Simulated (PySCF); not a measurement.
**Ac⁶⁴⁺: atomic calculation**

Ac⁶⁴⁺, configuration 1s2 2s2 2p6 3s2 3p6 3d7, multiplicity 4. Computed at this level: unrestricted M06-L, even-tempered 17s13p7d4f3g, spin-free X2C-1e, Gaussian nucleus (PySCF).

**Input**
```python
from pyscf import gto, scf, dft, mp, cc
mol = gto.M(atom="Ac 0 0 0", charge=64, spin=3, symmetry="D2h",
            basis=gto.etbs([(0, 17, 18, 2.5), (1, 13, 24, 2.5), (2, 7, 24, 2.5), (3, 4, 94, 2.7), (4, 3, 140, 2.7)]),
            nucmod="G")
mf = dft.UKS(mol, xc="M06L").sfx2c1e()
mf.irrep_nelec = {'Ag': (5, 4), 'B1g': (1, 1), 'B2g': (1, 0), 'B3g': (1, 0), 'B1u': (2, 2), 'B2u': (2, 2), 'B3u': (2, 2)}
mf.kernel()
```

The script is an equivalent of what the driver set up; the driver started from orbitals of its own, so the log can be shorter than this script's would be, and it computed the properties (radii, ⟨L²⟩, response) afterwards. It held the occupations shell by shell, which the script's counts by irreducible representation don't always enforce.

Hardware: 1 CPU thread, shared host.

**The program's output (extracts)**
```
damping factor = 0
level_shift factor = 0
DIIS = <class 'pyscf.scf.diis.CDIIS'>
diis_start_cycle = 1
diis_space = 10
diis_damp = 0
SCF conv_tol = 1e-09
SCF conv_tol_grad = None
number electrons alpha = 14  beta = 11
XC functionals = M06L
    Y. Zhao and D. G. Truhlar.,  J. Chem. Phys. 125, 194101 (2006)
    Y. Zhao and D. G. Truhlar.,  J. Chem. Phys. 125, 194101 (2006)
    Y. Zhao and D. G. Truhlar.,  Theor. Chem. Acc. 120, 215 (2008)
cycle= 1 E= -21738.3744729369  delta_E= -0.0135  |g|= 0.394  |ddm|= 0.0223
cycle= 2 E= -21738.3744737153  delta_E= -7.78e-07  |g|= 0.006  |ddm|= 0.000118
cycle= 3 E= -21738.3744737154  delta_E= -1.78e-10  |g|= 1.34e-05  |ddm|= 1.9e-06
converged SCF energy = -21738.3744737154  <S^2> = 3.7500528  2S+1 = 4.0000264
```

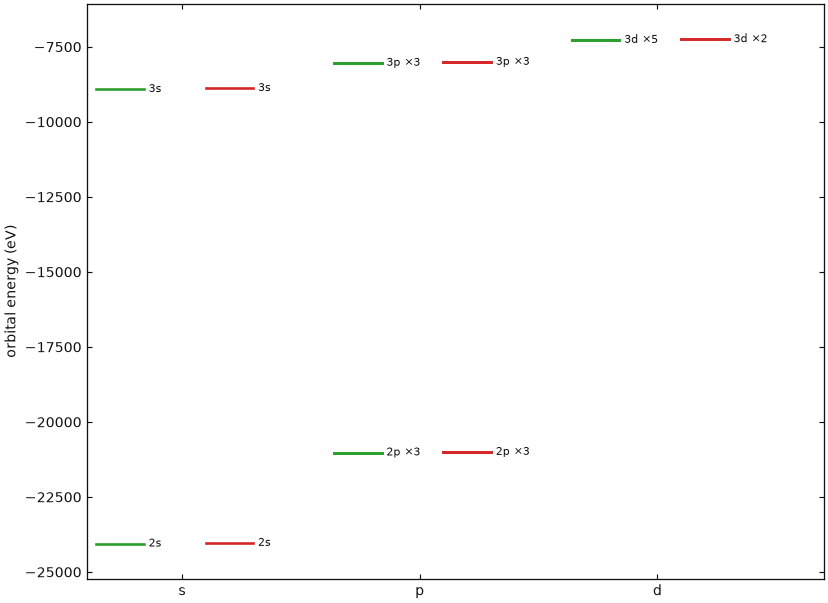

*Orbital energies of the mean field, from the top down to −24.07 keV, by angular momentum, α spin at the left of each column and β at the right; ×n counts the orbitals under one label.*

The highest filled orbital is 3d β at −7250 eV, the lowest empty one d β at −7229 eV.

**Results in brief**

```
      quantity                    value
       outcome                converged
  total energy      −21738.3745 hartree
          ⟨S²⟩                    3.750
          ⟨L²⟩                    12.00
SCF iterations                        3
      CPU time  5.1 s (integrals apart)
```
